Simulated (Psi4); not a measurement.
**Single-point calculation of C$_{2}$H$_{2}$F$_{2}$ (charge +1)**

C$_{2}$H$_{2}$F$_{2}$, charge +1, multiplicity 2, computed with DSD-PBEP86/aug-cc-pVDZ, UKS (Psi4 1.11).

The geometry is that of the parent species in another charge or spin state. The geometry comes from this level: PBE0-D4/def2-TZVP.

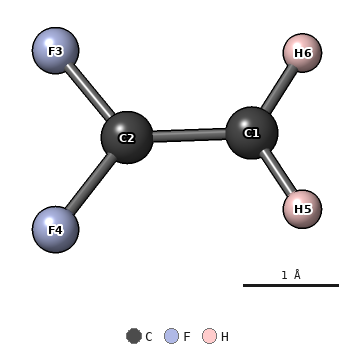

Figure 1. The input geometry (ball-and-stick view, seen at a tilt; atoms are numbered from 1 in the order of the input). Bond lengths as drawn: C–C 1.31 Å, C–F 1.31 Å and C–H 1.08 Å.

## Input file (c2h2f2.inp)
```
memory 1600 MB

molecule {
  1 2
  C
  C 1 r2
  F 2 r3 1 a3
  F 2 r4 3 a4 1 d4
  H 1 r5 2 a5 3 d5
  H 1 r6 5 a6 2 d6

  r2 = 1.314656
  r3 = 1.313242
  a3 = 125.18537
  r4 = 1.313249
  a4 = 109.62663
  d4 = 179.9995
  r5 = 1.078669
  a5 = 119.68351
  d5 = -179.99828
  r6 = 1.078712
  a6 = 120.63326
  d6 = -179.99501
  symmetry c1
  no_reorient
  no_com
}

set globals {
  reference uks
  puream true
  e_convergence 1e-09
  d_convergence 1e-08
  scf_type pk
  dft_radial_points 99
  dft_spherical_points 590
  num_frozen_docc 4
  maxiter 100
}

energy("dsd-pbep86/aug-cc-pVDZ")
print_variables()
```

Command:
```bash
psi4 -i c2h2f2.inp -o c2h2f2.out -n 1
```

## What the program printed
```
Psi4 1.11 release

   => Loading Basis Set <=

    Name: AUG-CC-PVDZ
    Role: ORBITAL
    Keyword: BASIS

         ---------------------------------------------------------
                                   SCF
                              UKS Reference
                        1 Threads,   1525 MiB Core
         ---------------------------------------------------------

  ==> Geometry <==

    Molecular point group: c1
    Full point group: C1

    Geometry (in Angstrom), charge = 1, multiplicity = 2:

       Center              X                  Y                   Z               Mass
    ------------   -----------------  -----------------  -----------------  -----------------
         C            0.000001931018     0.000009240828    -1.459183026469    12.000000000000
         C            0.000001931018     0.000009240828    -0.144527026469    12.000000000000
         F            0.000001931018    -1.073293017166     0.612194067164    18.998403162730
         F           -0.000008863416     1.073282483391     0.612247367047    18.998403162730
         H            0.000030063035     0.937128901862    -1.993349247484     1.007825032230
         H            0.000054634253    -0.937150388696    -1.993365958578     1.007825032230

  Running in c1 symmetry.

  Rotational constants: A =      0.37017  B =      0.35082  C =      0.18012 [cm^-1]
  Rotational constants: A =  11097.35379  B =  10517.31033  C =   5399.77457 [MHz]
  Nuclear repulsion =  118.253193135146773

  Charge       = 1
  Multiplicity = 2
  Electrons    = 31
  Nalpha       = 16
  Nbeta        = 15

  ==> Algorithm <==

  SCF Algorithm Type is PK.
  DIIS enabled.
  MOM disabled.
  Fractional occupation disabled.
  Guess Type is SAD.
  Energy threshold   = 1.00e-09
  Density threshold  = 1.00e-08
  Integral threshold = 1.00e-12

  ==> Primary Basis <==

  Basis Set: AUG-CC-PVDZ
    Blend: AUG-CC-PVDZ
    Number of shells: 46
    Number of basis functions: 110
    Number of Cartesian functions: 118
    Spherical Harmonics?: true
    Max angular momentum: 2

  ==> DFT Potential <==

   => LibXC <=

    Version 7.1.2

   => Composite Functional: DSD-PBEP86 <=

    DSD-PBEP86 SCS Double Hybrid XC Functional (not dispersion corrected)

    Deriv               =              1
    GGA                 =           TRUE
    Meta                =          FALSE

    Exchange Hybrid     =           TRUE
    MP2 Hybrid          =           TRUE

   => Exchange Functionals <=

    0.2800     XC_GGA_X_PBE

   => Exact (HF) Exchange <=

    0.7200               HF

   => Correlation Functionals <=

    0.4400     XC_GGA_C_P86

   => MP2 Correlation <=

    MP2 SCS Hybrid      =           TRUE
    MP2 OS Alpha        =       0.510000
    MP2 SS Alpha        =       0.360000

   => LibXC Density Thresholds  <==

    XC_GGA_C_P86:  1.00E-15
    XC_GGA_X_PBE:  1.00E-15

   => Molecular Quadrature <=

    Radial Scheme          =       TREUTLER
    Pruning Scheme         =           NONE
    Nuclear Scheme         =       TREUTLER

    Blocking Scheme        =         OCTREE
    BS radius alpha        =              1
    Pruning alpha          =              1
    Radial Points          =             99
    Spherical Points       =            590
    Total Points           =         338723
    Total Blocks           =           2475
    Max Points             =            256
    Max Functions          =            110
    Weights Tolerance      =       1.00E-15

  ==> Integral Setup <==

  Using in-core PK algorithm.
   Calculation information:
      Number of atoms:                   6
      Number of AO shells:              46
      Number of primitives:            114
      Number of atomic orbitals:       118
      Number of basis functions:       110

      Integral cutoff                 1.00e-12
      Number of threads:                 1

  Performing in-core PK
  Using 37277130 doubles for integral storage.
  We computed 584219 shell quartets total.
  Whereas there are 584821 unique shell quartets.

  ==> DiskJK: Disk-Based J/K Matrices <==

    J tasked:                  Yes
    K tasked:                  Yes
    wK tasked:                  No
    Memory [MiB]:             1117
    Schwarz Cutoff:          1E-12

  Cached 2.7% of DFT collocation blocks in 0.029 [GiB].

  Minimum eigenvalue in the overlap matrix is 8.1265912778E-05.
  Reciprocal condition number of the overlap matrix is 9.4911566476E-06.
    Using symmetric orthogonalization.

  ==> Pre-Iterations <==

  SCF Guess: Superposition of Atomic Densities via on-the-fly atomic UHF (no occupation information).

   -------------------------
    Irrep   Nso     Nmo
   -------------------------
     A        110     110
   -------------------------
    Total     110     110
   -------------------------

  ==> Iterations <==

                        Total Energy        Delta E     RMS |[F,P]|

   @UKS iter SAD:  -275.70336458515300   -2.75703e+02   0.00000e+00
   @UKS iter   1:  -275.84296005964217   -1.39595e-01   3.49090e-03 DIIS/ADIIS
   @UKS iter   2:  -275.89171785999304   -4.87578e-02   2.28341e-03 DIIS/ADIIS
   @UKS iter   3:  -275.91495157026935   -2.32337e-02   5.08078e-04 DIIS/ADIIS
   @UKS iter   4:  -275.91628939200291   -1.33782e-03   1.67474e-04 DIIS/ADIIS
   @UKS iter   5:  -275.91657258690657   -2.83195e-04   4.84030e-05 DIIS
   @UKS iter   6:  -275.91662139688265   -4.88100e-05   1.99704e-05 DIIS
   @UKS iter   7:  -275.91663188811134   -1.04912e-05   6.74609e-06 DIIS
   @UKS iter   8:  -275.91663290531091   -1.01720e-06   2.24189e-06 DIIS
   @UKS iter   9:  -275.91663298815143   -8.28405e-08   8.79343e-07 DIIS
   @UKS iter  10:  -275.91663300312575   -1.49743e-08   2.76753e-07 DIIS
   @UKS iter  11:  -275.91663300467786   -1.55211e-09   7.16248e-08 DIIS
   @UKS iter  12:  -275.91663300477870   -1.00840e-10   2.07230e-08 DIIS
   @UKS iter  13:  -275.91663300478336   -4.66116e-12   1.15067e-08 DIIS
   @UKS iter  14:  -275.91663300478461   -1.25056e-12   4.38439e-09 DIIS
  Energy and wave function converged.

  ==> Post-Iterations <==

   Electrons on quadrature grid:
      Nalpha   =   15.9999999951 ; deviation = -4.906e-09
      Nbeta    =   14.9999999821 ; deviation = -1.786e-08
      Ntotal   =   30.9999999772 ; deviation = -2.276e-08

   @Spin Contamination Metric:   4.295077668E-03
   @S^2 Expected:                7.500000000E-01
   @S^2 Observed:                7.542950777E-01
   @S   Expected:                5.000000000E-01
   @S   Observed:                5.000000000E-01

    Orbital Energies [Eh]
    ---------------------

    Alpha Occupied:

       1A    -26.093878     2A    -26.093863     3A    -11.416217
       4A    -11.237421     5A     -1.868427     6A     -1.799186
       7A     -1.345539     8A     -1.105098     9A     -1.027707
      10A     -0.987065    11A     -0.981374    12A     -0.894437
      13A     -0.878365    14A     -0.876896    15A     -0.845916
      16A     -0.719650

    Alpha Virtual:

      17A     -0.216997    18A     -0.138728    19A     -0.096489
      20A     -0.092661    21A     -0.079989    22A     -0.072963
      23A     -0.047126    24A     -0.040067    25A     -0.027533
      26A     -0.003340    27A     -0.003182    28A      0.023653
      29A      0.023675    30A      0.040073    31A      0.062500
      32A      0.100224    33A      0.104097    34A      0.124322
      35A      0.134670    36A      0.143627    37A      0.159590
      38A      0.162444    39A      0.217720    40A      0.226489
      41A      0.243464    42A      0.249480    43A      0.266871
      44A      0.274714    45A      0.288775    46A      0.305773
      47A      0.329868    48A      0.346074    49A      0.357121
      50A      0.381113    51A      0.404762    52A      0.452326
      53A      0.460717    54A      0.473979    55A      0.532325
      56A      0.541976    57A      0.663483    58A      0.687807
      59A      0.703413    60A      0.736296    61A      0.782165
      62A      0.872413    63A      1.017271    64A      1.029307
      65A      1.055557    66A      1.121065    67A      1.133827
      68A      1.143048    69A      1.183720    70A      1.205979
      71A      1.206127    72A      1.209044    73A      1.230157
      74A      1.318491    75A      1.348831    76A      1.393440
      77A      1.440143    78A      1.479308    79A      1.490927
      80A      1.570513    81A      1.617989    82A      1.637618
      83A      1.657047    84A      1.690602    85A      1.690971
      86A      1.736421    87A      1.812621    88A      1.857726
      89A      1.956418    90A      1.976886    91A      2.094596
      92A      2.137780    93A      2.190635    94A      2.294132
      95A      2.321730    96A      2.544030    97A      2.831648
      98A      2.882724    99A      3.065657   100A      3.486077
     101A      4.464408   102A      4.480855   103A      4.505017
     104A      4.530042   105A      4.531183   106A      4.546785
     107A      4.563673   108A      4.598443   109A      4.690790
     110A      4.782619

    Beta Occupied:

       1A    -26.090224     2A    -26.090205     3A    -11.410655
       4A    -11.224501     5A     -1.859265     6A     -1.790260
       7A     -1.286777     8A     -1.094297     9A     -1.022552
      10A     -0.969074    11A     -0.943833    12A     -0.872453
      13A     -0.870111    14A     -0.858396    15A     -0.839241

    Beta Virtual:

      16A     -0.374570    17A     -0.136070    18A     -0.134119
      19A     -0.094713    20A     -0.090321    21A     -0.070352
      22A     -0.066314    23A     -0.045499    24A     -0.032503
      25A     -0.016714    26A     -0.001904    27A      0.003319
      28A      0.025319    29A      0.030912    30A      0.047465
      31A      0.067119    32A      0.105379    33A      0.105677
      34A      0.129262    35A      0.142374    36A      0.147341
      37A      0.161644    38A      0.162701    39A      0.220294
      40A      0.243861    41A      0.244796    42A      0.250919
      43A      0.274619    44A      0.280317    45A      0.299549
      46A      0.318085    47A      0.341502    48A      0.348063
      49A      0.366237    50A      0.384829    51A      0.414478
      52A      0.464871    53A      0.479352    54A      0.484393
      55A      0.534858    56A      0.551237    57A      0.691470
      58A      0.694320    59A      0.705543    60A      0.736668
      61A      0.791390    62A      0.876364    63A      1.021758
      64A      1.062265    65A      1.064016    66A      1.125824
      67A      1.140793    68A      1.143517    69A      1.186943
      70A      1.216047    71A      1.224410    72A      1.230509
      73A      1.238444    74A      1.328935    75A      1.350510
      76A      1.394226    77A      1.444884    78A      1.495174
      79A      1.504435    80A      1.575667    81A      1.632051
      82A      1.640186    83A      1.671246    84A      1.704462
      85A      1.710167    86A      1.744777    87A      1.813836
      88A      1.860098    89A      1.977267    90A      1.983960
      91A      2.111129    92A      2.140852    93A      2.200496
      94A      2.297977    95A      2.325015    96A      2.551373
      97A      2.839928    98A      2.888009    99A      3.068047
     100A      3.489972   101A      4.471302   102A      4.488573
     103A      4.512666   104A      4.534641   105A      4.538651
     106A      4.547998   107A      4.570667   108A      4.602693
     109A      4.691624   110A      4.788578

    Final Occupation by Irrep:
              A
    DOCC [    15 ]
    SOCC [     1 ]
    NA   [    16 ]
    NB   [    15 ]

  @UKS Final Energy:  -275.91663300478461

   => Energetics <=

    Nuclear Repulsion Energy =            118.2531931351467733
    One-Electron Energy =                -606.4211871306870307
    Two-Electron Energy =                 221.3846554154501121
    DFT Exchange-Correlation Energy =      -9.1332944246945029
    Empirical Dispersion Energy =           0.0000000000000000
    VV10 Nonlocal Energy =                  0.0000000000000000
    Total Energy =                       -275.9166330047846145

  UHF NO Occupations:
  HONO-2 :   14  A 1.9996223
  HONO-1 :   15  A 1.9989243
  HONO-0 :   16  A 1.0000000
  LUNO+0 :   17  A 0.0010757
  LUNO+1 :   18  A 0.0003777
  LUNO+2 :   19  A 0.0002471
  LUNO+3 :   20  A 0.0002442

Computation Completed

Properties will be evaluated at   0.000000,   0.000000,   0.000000 [a0]

Properties computed using the SCF density matrix

 Multipole Moments:

 ------------------------------------------------------------------------------------
     Multipole            Electronic (a.u.)      Nuclear  (a.u.)        Total (a.u.)
 ------------------------------------------------------------------------------------

 L = 1.  Multiply by 2.5417464519 to convert [e a0] to [Debye]
 Dipole X            :         -0.0000580            0.0000859            0.0000279
 Dipole Y            :          0.0000090           -0.0000102           -0.0000012
 Dipole Z            :          2.9353780           -4.8925059           -1.9571278
 Magnitude           :                                                    1.9571278

 ------------------------------------------------------------------------------------

	total time  =         61 seconds =       1.02 minutes

   => Loading Basis Set <=

    Name: (AUG-CC-PVDZ AUX)
    Role: RIFIT
    Keyword: DF_BASIS_MP2

	 --------------------------------------------------------
	                          DF-MP2
	      2nd-Order Density-Fitted Moller-Plesset Theory
	              UMP2 Wavefunction,   1 Threads

	 --------------------------------------------------------

	 --------------------------------------------------------
	                 NBF =   110, NAUX =   334
	 --------------------------------------------------------
	   CLASS    FOCC     OCC    AOCC    AVIR     VIR    FVIR
	   ALPHA       4      16      12      94      94       0
	    BETA       4      15      11      95      95       0
	 --------------------------------------------------------

	-----------------------------------------------------------
	 ==================> DF-MP2 Energies <====================
	-----------------------------------------------------------
	 Reference Energy          =    -275.9166330047846145 [Eh]
	 Singles Energy            =      -0.0000000000000000 [Eh]
	 Same-Spin Energy          =      -0.1908828953083737 [Eh]
	 Opposite-Spin Energy      =      -0.5167046613880766 [Eh]
	 Correlation Energy        =      -0.7075875566964502 [Eh]
	 Total Energy              =    -276.6242205614810814 [Eh]
	-----------------------------------------------------------
	 ================> DF-SCS-MP2 Energies <==================
	-----------------------------------------------------------
	 SCS Same-Spin Scale       =       0.3600000000000000 [-]
	 SCS Opposite-Spin Scale   =       0.5100000000000000 [-]
	 SCS Same-Spin Energy      =      -0.0687178423110145 [Eh]
	 SCS Opposite-Spin Energy  =      -0.2635193773079191 [Eh]
	 SCS Correlation Energy    =      -0.6836732254351497 [Eh]
	 SCS Total Energy          =    -276.6003062302197577 [Eh]
	-----------------------------------------------------------

    DSD-PBEP86 Energy Summary
    -------------------------
    DFT Reference Energy                  =  -275.9166330047846145
    Scaled MP2 Correlation                =    -0.3322372196189336
    @Final double-hybrid DFT total energy =  -276.2488702244035608

	total time  =          1 seconds =       0.02 minutes

  Variable Map:
  ----------------------------------------------------------------------------
  "CURRENT ENERGY"                             =>    -276.248870224404
  "CURRENT REFERENCE ENERGY"                   =>    -275.916633004785
  "DD SOLVATION ENERGY"                        =>       0.000000000000
  "DFT FUNCTIONAL TOTAL ENERGY"                =>    -275.916633004785
  "DFT TOTAL ENERGY"                           =>    -276.248870224404
  "DFT VV10 ENERGY"                            =>       0.000000000000
  "DFT XC ENERGY"                              =>      -9.133294424695
  "DOUBLE-HYBRID CORRECTION ENERGY"            =>      -0.332237219619
  "DSD-PBEP86 DOUBLE-HYBRID CORRECTION ENERGY" =>      -0.332237219619
  "DSD-PBEP86 TOTAL ENERGY"                    =>    -276.248870224404
  "GRID ELECTRONS ALPHA"                       =>      15.999999995094
  "GRID ELECTRONS BETA"                        =>      14.999999982144
  "GRID ELECTRONS TOTAL"                       =>      30.999999977238
  "NUCLEAR REPULSION ENERGY"                   =>     118.253193135147
  "ONE-ELECTRON ENERGY"                        =>    -606.421187130687
  "PCM POLARIZATION ENERGY"                    =>       0.000000000000
  "PE ENERGY"                                  =>       0.000000000000
  "SCF ITERATION ENERGY"                       =>    -275.916633004785
  "SCF ITERATIONS"                             =>      14.000000000000
  "SCF TOTAL ENERGY"                           =>    -275.916633004785
  "TWO-ELECTRON ENERGY"                        =>     221.384655415450
  "XC GRID RADIAL POINTS"                      =>      99.000000000000
  "XC GRID SPHERICAL POINTS"                   =>     590.000000000000
  "XC GRID TOTAL POINTS"                       =>  338723.000000000000

  Array Variable Map:
  ----------------------------------------------------------------------------
  "CURRENT DIPOLE"                             =>       0.000027934910 ... -1.957127843244 1 by 3
  "SCF DIPOLE"                                 =>       0.000027934910 ... -1.957127843244 1 by 3
  "SCF TOTAL ENERGIES"                         =>    -275.703364585153 ... -275.916633004785 1 by 15

    Psi4 run time: 0:01:02.05
```

## Results in brief

| quantity | value |
| --- | --- |
| outcome | converged |
| total energy | −276.248870 hartree |
| SCF energy | −275.916633 hartree |
| basis functions | 110 |
| ⟨S²⟩ | 0.754 |
| hardware | 1 thread of AMD EPYC (Zen 3), 32 GiB of memory available, shared host |
| wall time | 65 s |
| peak memory | 0.54 GiB |
